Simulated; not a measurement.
FH₃Si···H₂O

The calculation's input:

```
crystal:
  periodic: [false, false, false]
  atoms:
    - { symbol: Si, position_ang: [0.288677, 0.03906, -0.104106] }
    - { symbol: F, position_ang: [0.197607, -0.099974, 1.504796] }
    - { symbol: H, position_ang: [1.756372, 0.022615, -0.419854] }
    - { symbol: H, position_ang: [-0.271588, 1.333074, -0.579389] }
    - { symbol: H, position_ang: [-0.324719, -1.140199, -0.785072] }
    - { symbol: O, position_ang: [-2.439763, 0.057664, 0.829781] }
    - { symbol: H, position_ang: [-2.745628, -0.868539, 0.726878] }
    - { symbol: H, position_ang: [-1.911958, 0.0266, 1.670265] }
basis:
  gaussian: { orbitals: "6-31G*" }
hamiltonian:
  xc: blyp
relax:
  f_tol: 0.03
  max_steps: 50
output:
  orbitals: {}
```

Command:

```sh
dft run input.yaml --threads 1 --pin off --max-ram 2048MiB --backend cpu --events-out ev --progress --plain --runs-dir out
```

The fields are those of the run's last geometry, not of the input's.

Computed with RKS BLYP/6-31G* in the program.

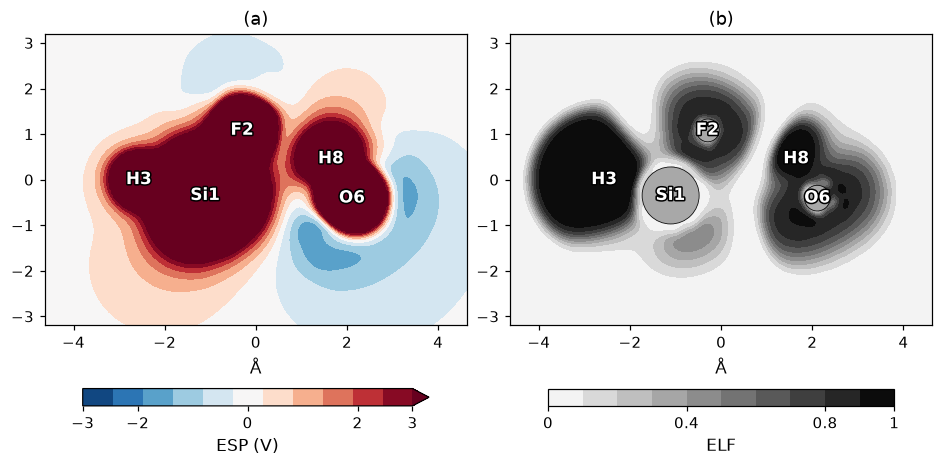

Figure 1. (a) molecular electrostatic potential; (b) ELF on the plane of atoms F2, Si1 and H3. Grey discs cover the atomic cores in the ELF map.

### Describe what can be read from this map.

The plane passes through Si, F, H and O nuclei. F2···H8 (2.04 Å): the ELF dips to about 0.05 between them; by its geometry a hydrogen bond between the two molecules, with no shared pair. Si–F (1.64 Å): the ELF peaks at about 0.85 in the valence shell of F, 0.6 Å from its nucleus, and is about 0.35 at the midpoint. O–H (0.98 Å): the ELF climbs to about 1 towards the hydrogen, as it does in any bond to H (a covalent bond by its length). Si–H (1.50 Å): the ELF climbs to about 1 towards the hydrogen. The ELF also peaks beside O6 and F2, away from the bonds: lone-pair regions. Outside the dense part of the complex the potential is most negative (−1.7 V) near O6.

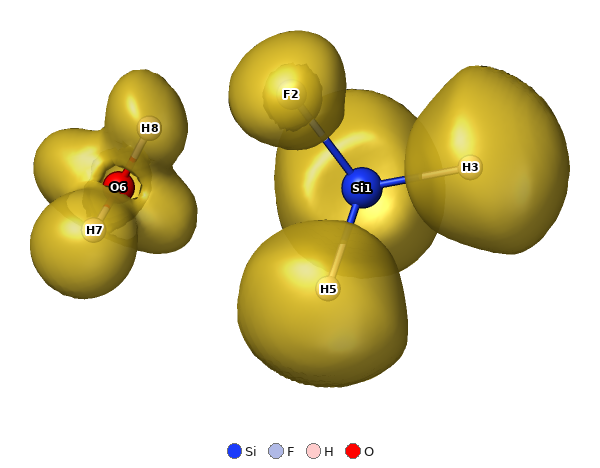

Figure 2. Isosurface of the ELF at 0.75 (yellow), seen across its widest extent. Only the valence region is drawn (cores and ρ < 0.01 e/Å³ removed).

### What do the ELF domains correspond to?

The surface consists of three regions around hydrogen nuclei, one region wrapped around F (its lone pairs, merged into a ring or cap) and one joined region spread over several atoms (H, O), in which their bonds and any lone pairs are merged.

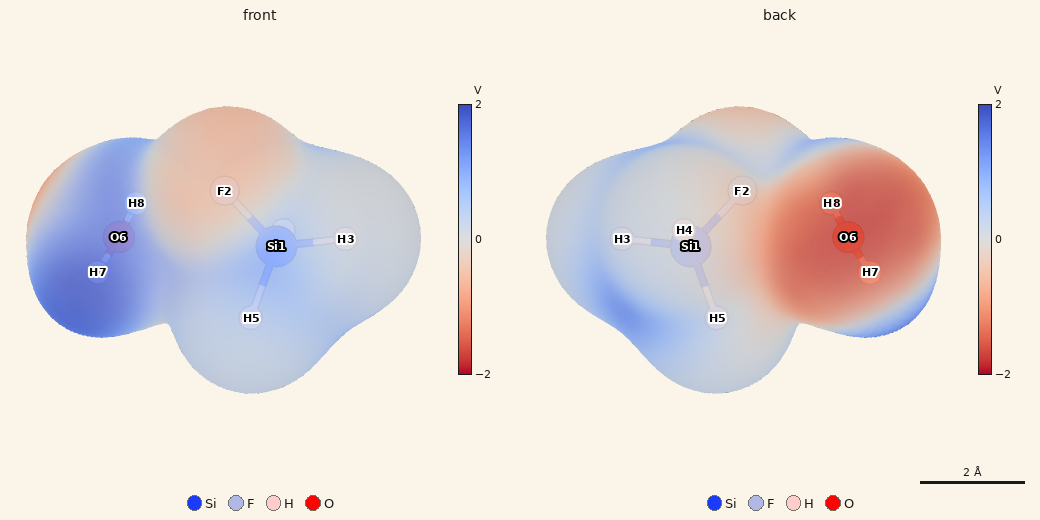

Figure 3. The molecular electrostatic potential painted on the density surface at 0.001 e/bohr³, seen from the front and from behind; red is negative and blue positive.

### Where is the surface potential most negative and most positive?

The most negative region (about −1.6 V) lies over O6, the most positive (about +1.7 V) over H7. O6 is a likely acceptor of a hydrogen bond.

Run time: the BLYP/6-31G* relaxation behind this (8 atoms in its input) needed 14 s (wall time) on one thread of Arm Neoverse V1, with a peak memory of 0.12 GiB. The host was shared with other jobs. The program was a development build.
